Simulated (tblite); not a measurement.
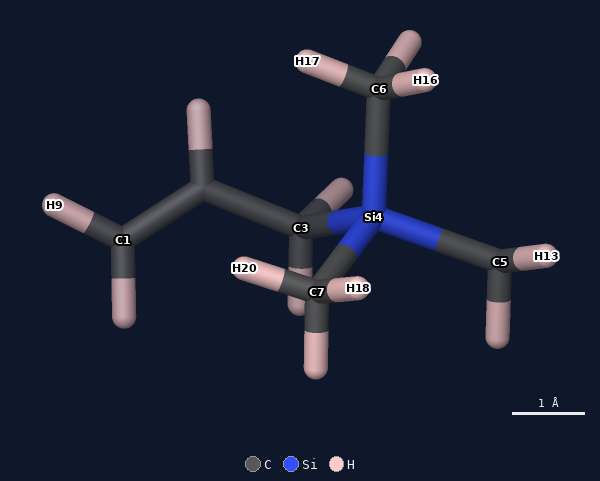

*The input geometry (stick view, seen at a tilt; atoms are numbered from 1 in the order of the input).*

Bond lengths as drawn: C–C 1.34 to 1.50 Å, C–H 1.08 to 1.12 Å and C–Si 1.87 to 1.93 Å.

Geometry relaxation, with input and output: C₆H₁₃Si (charge −1) (part 1 of 4)

- system: C₆H₁₃Si, charge −1, SMILES C=CC[Si]([CH2-])(C)C
- method: GFN2-xTB geometry optimisation, gas phase (tblite 0.8.0)

The program's output
```
step      E/eV     max force
  0    -578.44097    4.414
  1    -578.74860    1.638
  2    -578.80812    1.044
  3    -578.83514    0.654
  4    -578.86166    0.479
  5    -578.87577    0.377
  6    -578.89090    0.287
  7    -578.90009    0.280
  8    -578.91116    0.336
  9    -578.92187    0.323
 10    -578.93267    0.233
 11    -578.94282    0.272
 12    -578.95389    0.263
 13    -578.96547    0.274
 14    -578.97398    0.235
 15    -578.98098    0.229
 16    -578.98905    0.236
 17    -578.99727    0.242
 18    -579.00504    0.281
 19    -579.01165    0.225
 20    -579.01723    0.195
 21    -579.02187    0.209
 22    -579.02556    0.155
 23    -579.02773    0.080
 24    -579.02863    0.050
 25    -579.02918    0.053
 26    -579.02984    0.073
 27    -579.03071    0.112
 28    -579.03173    0.127
 29    -579.03284    0.101
 30    -579.03403    0.073
 31    -579.03524    0.065
 32    -579.03631    0.078
 33    -579.03714    0.076
 34    -579.03784    0.059
 35    -579.03847    0.049
 36    -579.03902    0.057
 37    -579.03940    0.060
 38    -579.03966    0.038
 39    -579.03984    0.036
 40    -579.03999    0.031
 41    -579.04012    0.035
 42    -579.04023    0.030
 43    -579.04032    0.023
 44    -579.04039    0.018
 45    -579.04045    0.018
 46    -579.04052    0.019
 47    -579.04061    0.026
 48    -579.04071    0.023
 49    -579.04080    0.019
 50    -579.04089    0.019
 51    -579.04098    0.022
 52    -579.04106    0.023
 53    -579.04114    0.018
 54    -579.04119    0.015
 55    -579.04124    0.014
 56    -579.04129    0.017
 57    -579.04134    0.021
 58    -579.04140    0.020
 59    -579.04144    0.016
 60    -579.04149    0.017
 61    -579.04154    0.016
 62    -579.04160    0.019
 63    -579.04164    0.017
 64    -579.04168    0.014
 65    -579.04172    0.015
 66    -579.04176    0.015
 67    -579.04180    0.014
 68    -579.04183    0.014
 69    -579.04186    0.013
 70    -579.04190    0.013
 71    -579.04193    0.012
 72    -579.04195    0.009
```

Trajectory as extended XYZ (Å, eV, eV/Å), 40 of the 73 frames kept, from step=0 to step=72
```
20
Properties=species:S:1:pos:R:3:forces:R:3 step=0 energy=-578.44097
C     2.4977   -0.1860   -1.7577   -0.2840   0.5660   0.5040
C     1.9767    0.4031   -0.6726    0.1180  -0.9060   0.6610
C     1.2918   -0.3086    0.4611    0.5110   0.3880  -0.9500
Si   -0.6126   -0.0148    0.3833   -1.4050  -2.0970   3.6210
C    -1.3777   -0.8616    1.9235    0.8870   1.1400  -1.1160
C    -0.9842    1.8161    0.4256    0.2250   1.4640   0.2790
C    -1.2917   -0.7888   -1.1826   -0.1610  -0.2050  -1.2990
H     2.4384   -1.2535   -1.9030    0.0370   0.0640  -0.0280
H     2.9699    0.4046   -2.5376   -0.1130  -0.2030   0.0190
H     2.0668    1.4821   -0.5486   -0.0750  -0.1650  -0.0800
H     1.4517   -1.3925    0.4186    0.0610   0.3570  -0.0490
H     1.6213    0.0536    1.4390   -0.0050  -0.0150  -0.3290
H    -2.4782   -0.7152    1.9464    0.2570  -0.1180  -0.0580
H    -1.1688   -1.9433    1.9023   -0.1170   0.0110   0.0220
H    -0.5507    2.3105    1.3308   -0.3160  -0.5080  -0.7320
H    -2.0653    2.0061    0.4662    0.4540  -0.0890  -0.1640
H    -0.5552    2.3291   -0.4479   -0.3250   0.0630   0.2350
H    -2.3843   -0.6561   -1.2498    0.5610   0.0220  -0.0380
H    -1.0999   -1.8726   -1.1964   -0.0240   0.5040  -0.0220
H    -0.8136   -0.3391   -2.0501   -0.2870  -0.2730  -0.4760
20
Properties=species:S:1:pos:R:3:forces:R:3 step=2 energy=-578.80812
C     2.4920   -0.1782   -1.7495   -0.1530   0.1300   0.2910
C     1.9816    0.3893   -0.6524    0.2540  -0.1490  -0.1220
C     1.3004   -0.3017    0.4426   -0.2540  -0.0170   0.0860
Si   -0.6510   -0.0611    0.4667   -0.0760   0.1670  -0.2090
C    -1.3639   -0.8445    1.9060   -0.3950  -0.5100   0.8210
C    -0.9787    1.8399    0.4309    0.0340  -0.3520  -0.0640
C    -1.2911   -0.7896   -1.2081    0.2310   0.2240   0.0400
H     2.4397   -1.2475   -1.9034    0.0180   0.0840  -0.0030
H     2.9655    0.3987   -2.5356   -0.0990  -0.0650   0.0550
H     2.0639    1.4722   -0.5507   -0.0580  -0.1270   0.0230
H     1.4544   -1.3814    0.4161    0.0980   0.1070  -0.1040
H     1.6215    0.0533    1.4259    0.0390   0.0410  -0.2390
H    -2.4647   -0.7175    1.9459    0.2660   0.0190   0.1220
H    -1.1721   -1.9361    1.9050   -0.0190   0.1980   0.1870
H    -0.5569    2.3006    1.3157    0.0480   0.0560   0.0500
H    -2.0534    2.0052    0.4611    0.0920   0.0670  -0.0940
H    -0.5635    2.3326   -0.4439   -0.0840   0.0710  -0.0260
H    -2.3707   -0.6550   -1.2530    0.1060   0.0490  -0.1570
H    -1.1003   -1.8608   -1.1991    0.0260   0.0740  -0.1450
H    -0.8205   -0.3456   -2.0699   -0.0730  -0.0660  -0.5100
20
Properties=species:S:1:pos:R:3:forces:R:3 step=4 energy=-578.86166
C     2.4877   -0.1762   -1.7433   -0.0620   0.0370   0.1850
C     1.9903    0.3843   -0.6417   -0.0330  -0.0930  -0.2260
C     1.2883   -0.3006    0.4401   -0.1560  -0.0370   0.0450
Si   -0.6672   -0.0681    0.4833    0.0530  -0.0450  -0.0450
C    -1.3744   -0.8602    1.9421    0.3320   0.3080   0.1550
C    -0.9748    1.8281    0.4291    0.0180  -0.0320  -0.0030
C    -1.2780   -0.7771   -1.2144    0.0880   0.1020  -0.1070
H     2.4409   -1.2399   -1.9030   -0.0160  -0.1090   0.0020
H     2.9579    0.3934   -2.5308   -0.0150   0.0640  -0.0150
H     2.0599    1.4617   -0.5499   -0.0030   0.1150   0.0810
H     1.4606   -1.3734    0.4095    0.0290  -0.0700  -0.0670
H     1.6243    0.0563    1.4099    0.0280   0.0830   0.0400
H    -2.4519   -0.7173    1.9544   -0.3770  -0.0060   0.2340
H    -1.1739   -1.9286    1.9176    0.0090  -0.3920   0.2350
H    -0.5561    2.3004    1.3137    0.0290  -0.0170  -0.0120
H    -2.0454    2.0088    0.4542   -0.0250   0.0290  -0.0420
H    -0.5705    2.3370   -0.4441   -0.0070  -0.0590  -0.0090
H    -2.3603   -0.6516   -1.2632    0.0910   0.0750  -0.1310
H    -1.0984   -1.8526   -1.2085    0.0680   0.1020  -0.1160
H    -0.8269   -0.3515   -2.1045   -0.0520  -0.0530  -0.2040
20
Properties=species:S:1:pos:R:3:forces:R:3 step=6 energy=-578.89090
C     2.4849   -0.1768   -1.7367    0.0550  -0.0780  -0.0900
C     1.9893    0.3807   -0.6395   -0.2680   0.1010  -0.0140
C     1.2735   -0.3019    0.4399    0.1400  -0.0290  -0.0050
Si   -0.6748   -0.0756    0.4913    0.0500  -0.0980   0.0090
C    -1.3666   -0.8570    1.9757    0.0680   0.0900  -0.1400
C    -0.9719    1.8193    0.4280   -0.0500   0.1410   0.0180
C    -1.2647   -0.7634   -1.2258   -0.0370  -0.0230  -0.1830
H     2.4407   -1.2402   -1.9023   -0.0300  -0.1050   0.0200
H     2.9515    0.3930   -2.5273    0.0070   0.0630   0.0110
H     2.0571    1.4596   -0.5448    0.0020   0.0720   0.0620
H     1.4660   -1.3719    0.4015   -0.0420  -0.0730   0.0010
H     1.6275    0.0630    1.4012   -0.0340   0.0240   0.0820
H    -2.4602   -0.7181    1.9743    0.0010  -0.0570   0.2360
H    -1.1754   -1.9419    1.9406   -0.0460  -0.0120   0.2290
H    -0.5538    2.2989    1.3112    0.0160  -0.0580  -0.0380
H    -2.0413    2.0126    0.4473   -0.0440  -0.0170   0.0090
H    -0.5751    2.3360   -0.4450    0.0620  -0.1230  -0.0160
H    -2.3479   -0.6444   -1.2781    0.0400   0.0910  -0.0910
H    -1.0929   -1.8408   -1.2219    0.0900   0.0730  -0.0850
H    -0.8339   -0.3582   -2.1395    0.0220   0.0170  -0.0140
20
Properties=species:S:1:pos:R:3:forces:R:3 step=7 energy=-578.90009
C     2.4848   -0.1784   -1.7354    0.0180  -0.0400  -0.0600
C     1.9834    0.3814   -0.6405   -0.1970   0.0800  -0.0450
C     1.2711   -0.3032    0.4403    0.1670  -0.0200   0.0010
Si   -0.6755   -0.0795    0.4925    0.0040  -0.0510  -0.0090
C    -1.3626   -0.8542    1.9850   -0.0740  -0.0630  -0.1860
C    -0.9721    1.8189    0.4279   -0.0530   0.0620   0.0040
C    -1.2608   -0.7590   -1.2334   -0.0370  -0.0260  -0.1230
H     2.4399   -1.2430   -1.9016   -0.0270  -0.0510   0.0270
H     2.9496    0.3945   -2.5260    0.0040   0.0330   0.0240
H     2.0562    1.4609   -0.5415   -0.0160   0.0260   0.0380
H     1.4670   -1.3732    0.3987   -0.0460  -0.0460   0.0240
H     1.6278    0.0659    1.4003   -0.0500  -0.0110   0.0580
H    -2.4634   -0.7195    1.9866    0.1690  -0.0500   0.2180
H    -1.1769   -1.9470    1.9538   -0.0470   0.1610   0.2160
H    -0.5526    2.2973    1.3097    0.0190  -0.0390  -0.0130
H    -2.0410    2.0136    0.4451   -0.0520  -0.0180   0.0230
H    -0.5753    2.3328   -0.4457    0.0780  -0.1130  -0.0320
H    -2.3428   -0.6399   -1.2853   -0.0080   0.0850  -0.0820
H    -1.0889   -1.8353   -1.2284    0.0840   0.0200  -0.0830
H    -0.8357   -0.3600   -2.1519    0.0640   0.0600  -0.0010
20
Properties=species:S:1:pos:R:3:forces:R:3 step=9 energy=-578.92187
C     2.4832   -0.1825   -1.7332   -0.1030   0.0740   0.0330
C     1.9609    0.3854   -0.6480    0.1110  -0.0430  -0.0330
C     1.2727   -0.3073    0.4415   -0.0090   0.0070   0.0050
Si   -0.6781   -0.0902    0.4933   -0.0740   0.0580  -0.0860
C    -1.3574   -0.8518    1.9965   -0.1870  -0.2020  -0.1690
C    -0.9753    1.8176    0.4275   -0.0140  -0.1500  -0.0240
C    -1.2522   -0.7487   -1.2574    0.0080   0.0100   0.0350
H     2.4364   -1.2512   -1.8980   -0.0150   0.1060   0.0360
H     2.9447    0.3993   -2.5211   -0.0080  -0.0480   0.0230
H     2.0520    1.4649   -0.5318   -0.0820  -0.0780  -0.0510
H     1.4670   -1.3788    0.3936   -0.0110   0.0320   0.0620
H     1.6258    0.0717    1.4010   -0.0410  -0.0810  -0.0160
H    -2.4612   -0.7253    2.0310    0.2680   0.0380   0.1420
H    -1.1824   -1.9498    2.0002    0.0340   0.2710   0.1470
H    -0.5482    2.2915    1.3062    0.0020  -0.0010   0.0160
H    -2.0439    2.0153    0.4413   -0.0220  -0.0070   0.0340
H    -0.5707    2.3181   -0.4498    0.0570  -0.0830  -0.0290
H    -2.3320   -0.6237   -1.3087   -0.0740   0.0300  -0.0690
H    -1.0741   -1.8217   -1.2504    0.0240  -0.0760  -0.0880
H    -0.8351   -0.3598   -2.1831    0.1380   0.1440   0.0330
20
Properties=species:S:1:pos:R:3:forces:R:3 step=11 energy=-578.94282
C     2.4760   -0.1827   -1.7324   -0.1010   0.0780   0.0140
C     1.9448    0.3873   -0.6536    0.2180  -0.0930   0.1330
C     1.2733   -0.3107    0.4419   -0.1990   0.0050   0.0010
Si   -0.6849   -0.0989    0.4893   -0.0610   0.0200  -0.1100
C    -1.3598   -0.8570    1.9905    0.0230   0.0210  -0.0580
C    -0.9793    1.8094    0.4260    0.0260  -0.1270  -0.0120
C    -1.2450   -0.7395   -1.2800    0.0190   0.0100   0.0370
H     2.4316   -1.2524   -1.8920   -0.0120   0.1180   0.0160
H     2.9401    0.4011   -2.5156   -0.0020  -0.0520  -0.0330
H     2.0420    1.4644   -0.5265   -0.1060  -0.0610  -0.0960
H     1.4658   -1.3827    0.3938    0.0140   0.0550   0.0590
H     1.6207    0.0713    1.4022   -0.0210  -0.0840  -0.0450
H    -2.4453   -0.7272    2.0842   -0.0310   0.1590   0.0730
H    -1.1839   -1.9383    2.0552    0.1680  -0.0230   0.0580
H    -0.5446    2.2848    1.3026   -0.0350  -0.0220  -0.0260
H    -2.0480    2.0158    0.4404    0.0550  -0.0090   0.0090
H    -0.5623    2.2965   -0.4551   -0.0200  -0.0710   0.0180
H    -2.3262   -0.6065   -1.3361    0.0040  -0.0490  -0.0700
H    -1.0587   -1.8133   -1.2779   -0.0620  -0.0240  -0.0960
H    -0.8242   -0.3486   -2.2068    0.1260   0.1480   0.1260
20
Properties=species:S:1:pos:R:3:forces:R:3 step=13 energy=-578.96547
C     2.4611   -0.1774   -1.7329    0.0230  -0.0100  -0.0240
C     1.9429    0.3834   -0.6472    0.0300  -0.0060   0.1470
C     1.2617   -0.3140    0.4421   -0.1030  -0.0290   0.0020
Si   -0.6968   -0.1078    0.4760   -0.0150  -0.1160  -0.0080
C    -1.3627   -0.8619    1.9733    0.1070   0.1260   0.1370
C    -0.9824    1.7929    0.4238    0.0230   0.0410   0.0030
C    -1.2380   -0.7312   -1.3020    0.0020  -0.0120  -0.0460
H     2.4251   -1.2445   -1.8842   -0.0190  -0.0320  -0.0320
H     2.9356    0.3991   -2.5128   -0.0080   0.0140  -0.0640
H     2.0224    1.4597   -0.5292   -0.0570   0.0540  -0.0360
H     1.4640   -1.3831    0.4004   -0.0170  -0.0200   0.0160
H     1.6121    0.0628    1.4016   -0.0510  -0.0200   0.0130
H    -2.4277   -0.7152    2.1472   -0.1670   0.2070  -0.0020
H    -1.1705   -1.9240    2.1182    0.2210  -0.1570  -0.0400
H    -0.5439    2.2748    1.2963   -0.0240  -0.0660  -0.0370
H    -2.0485    2.0148    0.4411    0.0680  -0.0250  -0.0400
H    -0.5540    2.2663   -0.4595   -0.0750  -0.0230   0.0130
H    -2.3206   -0.5927   -1.3707    0.0930  -0.0890  -0.0830
H    -1.0478   -1.8070   -1.3151   -0.1040   0.0640  -0.0990
H    -0.8000   -0.3221   -2.2160    0.0710   0.1000   0.1780
20
Properties=species:S:1:pos:R:3:forces:R:3 step=15 energy=-578.98098
C     2.4508   -0.1729   -1.7325    0.0810  -0.0540   0.0230
C     1.9465    0.3795   -0.6355   -0.1380   0.0610  -0.0790
C     1.2474   -0.3181    0.4427    0.1070  -0.0390   0.0120
Si   -0.7077   -0.1199    0.4667   -0.0080  -0.1000   0.1250
C    -1.3623   -0.8624    1.9719    0.0520   0.0560   0.2160
C    -0.9829    1.7806    0.4218   -0.0040   0.0190  -0.0140
C    -1.2326   -0.7260   -1.3176   -0.0040  -0.0140  -0.0080
H     2.4195   -1.2394   -1.8810   -0.0160  -0.0930  -0.0460
H     2.9315    0.3977   -2.5146   -0.0420   0.0390  -0.0090
H     2.0044    1.4582   -0.5341   -0.0050   0.0730   0.0470
H     1.4617   -1.3840    0.4064   -0.0480  -0.0890  -0.0190
H     1.6020    0.0547    1.4013   -0.0960   0.0230   0.0790
H    -2.4204   -0.6927    2.1888    0.0110   0.0920  -0.0620
H    -1.1465   -1.9183    2.1575    0.0930   0.0200  -0.0940
H    -0.5447    2.2641    1.2907    0.0320  -0.0570   0.0190
H    -2.0446    2.0124    0.4389   -0.0210  -0.0280  -0.0520
H    -0.5530    2.2449   -0.4624   -0.0410   0.0360  -0.0500
H    -2.3122   -0.5894   -1.4003    0.0240  -0.0380  -0.0950
H    -1.0475   -1.8004   -1.3477   -0.0450   0.0110  -0.1030
H    -0.7770   -0.2955   -2.2105    0.0670   0.0830   0.1110
20
Properties=species:S:1:pos:R:3:forces:R:3 step=17 energy=-578.99727
C     2.4485   -0.1730   -1.7293    0.0350  -0.0330   0.0380
C     1.9406    0.3798   -0.6311   -0.1420   0.0070  -0.1620
C     1.2407   -0.3250    0.4444    0.1080  -0.0110  -0.0010
Si   -0.7178   -0.1377    0.4687    0.0160   0.0570   0.1150
C    -1.3558   -0.8566    1.9938    0.0470   0.0270   0.1320
C    -0.9829    1.7699    0.4185   -0.0230  -0.0730  -0.0370
C    -1.2274   -0.7221   -1.3296   -0.0040  -0.0070   0.0840
H     2.4137   -1.2417   -1.8826    0.0060   0.0040  -0.0090
H     2.9237    0.3992   -2.5170   -0.0720   0.0000   0.0640
H     1.9882    1.4623   -0.5348    0.0090  -0.0380   0.0630
H     1.4563   -1.3916    0.4094   -0.0190  -0.0450  -0.0310
H     1.5853    0.0496    1.4066   -0.0800   0.0080   0.0500
H    -2.4153   -0.6645    2.2167    0.2070  -0.1070  -0.0650
H    -1.1170   -1.9140    2.1807   -0.1190   0.1980  -0.0630
H    -0.5428    2.2500    1.2874    0.0420  -0.0360   0.0150
H    -2.0422    2.0080    0.4320   -0.0740  -0.0310  -0.0180
H    -0.5572    2.2308   -0.4688    0.0110   0.0330  -0.0480
H    -2.3027   -0.5908   -1.4339   -0.0830   0.0610  -0.0790
H    -1.0522   -1.7941   -1.3849    0.0630  -0.0830  -0.0940
H    -0.7516   -0.2656   -2.1959    0.0750   0.0680   0.0460
20
Properties=species:S:1:pos:R:3:forces:R:3 step=18 energy=-579.00504
C     2.4484   -0.1746   -1.7269   -0.0210  -0.0020   0.0320
C     1.9314    0.3806   -0.6332   -0.0730  -0.0480  -0.0910
C     1.2402   -0.3293    0.4454    0.0090   0.0000  -0.0040
Si   -0.7223   -0.1468    0.4727    0.0320   0.1100   0.0450
C    -1.3497   -0.8514    2.0092    0.0690   0.0460   0.0730
C    -0.9837    1.7630    0.4159   -0.0270  -0.0710  -0.0390
C    -1.2245   -0.7197   -1.3358   -0.0100  -0.0120   0.0830
H     2.4104   -1.2440   -1.8835    0.0200   0.0510   0.0110
H     2.9175    0.4006   -2.5166   -0.0680  -0.0160   0.0640
H     1.9796    1.4644   -0.5328   -0.0020  -0.0980   0.0410
H     1.4528   -1.3976    0.4099    0.0110   0.0100  -0.0300
H     1.5742    0.0476    1.4113   -0.0440  -0.0120  -0.0050
H    -2.4084   -0.6524    2.2330    0.2240  -0.1620  -0.0520
H    -1.1045   -1.9079    2.1945   -0.1750   0.2010  -0.0330
H    -0.5405    2.2410    1.2856    0.0170  -0.0310  -0.0210
H    -2.0430    2.0048    0.4276   -0.0520  -0.0370   0.0020
H    -0.5588    2.2229   -0.4735    0.0150   0.0120  -0.0130
H    -2.2988   -0.5890   -1.4555   -0.0700   0.0910  -0.0540
H    -1.0522   -1.7917   -1.4086    0.0940  -0.0680  -0.0750
H    -0.7361   -0.2478   -2.1882    0.0520   0.0360   0.0670
20
Properties=species:S:1:pos:R:3:forces:R:3 step=20 energy=-579.01723
C     2.4452   -0.1770   -1.7228   -0.0880   0.0220  -0.0040
C     1.9121    0.3791   -0.6381    0.0450  -0.0860   0.1080
C     1.2374   -0.3365    0.4465   -0.1510  -0.0090  -0.0050
Si   -0.7284   -0.1573    0.4785    0.0210   0.0540  -0.0870
C    -1.3347   -0.8389    2.0330    0.1430   0.1320  -0.0040
C    -0.9873    1.7495    0.4098   -0.0190   0.0110  -0.0240
C    -1.2202   -0.7162   -1.3461   -0.0120  -0.0150   0.0120
H     2.4058   -1.2450   -1.8832    0.0330   0.0330   0.0210
H     2.9043    0.4025   -2.5127   -0.0300   0.0020   0.0080
H     1.9639    1.4620   -0.5276   -0.0280  -0.1090  -0.0030
H     1.4479   -1.4061    0.4097    0.0410   0.0610  -0.0220
H     1.5544    0.0431    1.4178    0.0290  -0.0270  -0.0790
H    -2.3857   -0.6418    2.2643    0.0420  -0.1020  -0.0170
H    -1.0935   -1.8885    2.2232   -0.1050   0.0100   0.0080
H    -0.5365    2.2238    1.2798   -0.0330  -0.0180  -0.0680
H    -2.0468    1.9975    0.4212    0.0070  -0.0410   0.0160
H    -0.5594    2.2068   -0.4815   -0.0080  -0.0130   0.0280
H    -2.2940   -0.5788   -1.4954    0.0460   0.0760   0.0060
H    -1.0449   -1.7887   -1.4533    0.0770   0.0470  -0.0160
H    -0.7077   -0.2167   -2.1727   -0.0110  -0.0290   0.1210
20
Properties=species:S:1:pos:R:3:forces:R:3 step=22 energy=-579.02556
C     2.4373   -0.1772   -1.7204   -0.0580  -0.0110  -0.0400
C     1.9027    0.3727   -0.6351    0.0350  -0.0260   0.1050
C     1.2272   -0.3418    0.4468   -0.0680  -0.0300  -0.0070
Si   -0.7314   -0.1601    0.4770   -0.0350  -0.0640  -0.0690
C    -1.3167   -0.8233    2.0477    0.1120   0.1070  -0.0040
C    -0.9909    1.7411    0.4041   -0.0070   0.0480  -0.0100
C    -1.2185   -0.7151   -1.3503    0.0080   0.0080  -0.0200
H     2.4053   -1.2434   -1.8817    0.0220  -0.0380   0.0060
H     2.8936    0.4039   -2.5092   -0.0110   0.0320  -0.0100
H     1.9523    1.4529   -0.5243   -0.0290  -0.0100   0.0060
H     1.4474   -1.4078    0.4081    0.0100  -0.0070  -0.0060
H     1.5436    0.0382    1.4168    0.0410  -0.0130  -0.0410
H    -2.3665   -0.6421    2.2814   -0.0990   0.0280  -0.0080
H    -1.0939   -1.8734    2.2403    0.0320  -0.1090   0.0000
H    -0.5360    2.2121    1.2722   -0.0350   0.0120  -0.0320
H    -2.0495    1.9899    0.4184   -0.0020  -0.0240   0.0060
H    -0.5602    2.1966   -0.4853   -0.0190   0.0050  -0.0110
H    -2.2888   -0.5672   -1.5195    0.0750   0.0280   0.0400
H    -1.0350   -1.7845   -1.4819    0.0270   0.0780   0.0350
H    -0.6899   -0.1986   -2.1545   -0.0010  -0.0130   0.0600
```

The GFN2-xTB geometry optimisation behind this (20 atoms in its input) took 0.44 s on one thread of Arm Neoverse V2. The host was shared, so the time is rough.
